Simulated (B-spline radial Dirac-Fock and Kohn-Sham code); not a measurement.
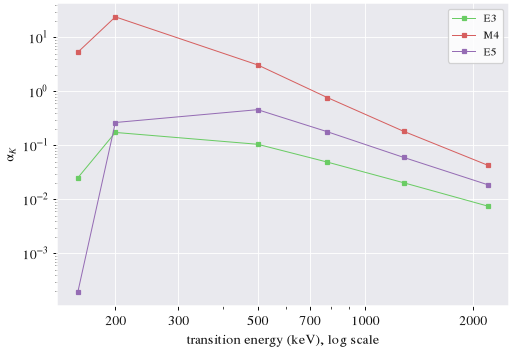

K-shell internal conversion coefficients against transition energy, at the marked points and joined by straight lines (also across edges). It refers to lawrencium (Z = 103). The calculation used a Dirac–Hartree–Slater potential of the neutral atom, no hole, surface-current nucleus (a B-spline radial code).

Q: How do the multipoles rank at 1280 keV?

A: M4 (0.183), E5 (0.0600), E3 (0.0204).
